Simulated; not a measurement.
```sh
dft run in.yaml --threads 2 --pin off --events-out ev --progress --plain --max-ram 22528MiB --backend cuda --devices 0, --max-vram 18GiB
```

```yaml
crystal:
  periodic: [false, false, false]
  atoms:
    - {symbol: C, position_ang: [-0.772071, -1.163724, -1.172353]}
    - {symbol: Ge, position_ang: [-0.140274, 0.081242, 0.182765]}
    - {symbol: C, position_ang: [1.714738, 0.619110, -0.051813]}
    - {symbol: S, position_ang: [-1.303931, 1.986407, 0.157137]}
    - {symbol: S, position_ang: [-0.453337, -0.970576, 2.127050]}
    - {symbol: H, position_ang: [-0.191517, -2.087062, -1.130705]}
    - {symbol: H, position_ang: [-0.661712, -0.714107, -2.159827]}
    - {symbol: H, position_ang: [-1.823532, -1.398300, -1.005958]}
    - {symbol: H, position_ang: [2.017057, 1.287519, 0.754474]}
    - {symbol: H, position_ang: [2.354436, -0.264089, -0.037889]}
    - {symbol: H, position_ang: [1.835781, 1.135849, -1.005571]}
    - {symbol: H, position_ang: [-2.467463, 1.394771, 0.472135]}
    - {symbol: H, position_ang: [-0.108184, 0.092950, 2.870554]}
basis:
  gaussian: {orbitals: def2-TZVPP}
correlation: {method: ccsd_t}
```

Describe the molecule in this file.

The molecule is C₂H₈GeS₂. Its SMILES string is `[CH3][Ge]([CH3])([SH])[SH]`. This geometry has C2 symmetry. Coordination: 2 C tetrahedral; 1 Ge tetrahedral; 2 S bent.

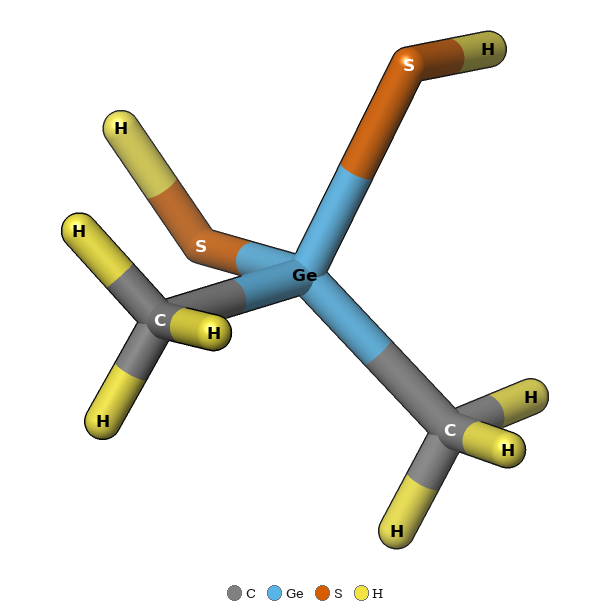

Timing: the CCSD(T)/def2-TZVPP single point behind this (13 atoms in its input) took 11 s (wall time) on one NVIDIA H100 GPU, with 2 threads of AMD EPYC 7R13. The host and GPU were shared with other jobs. The program was a development build.
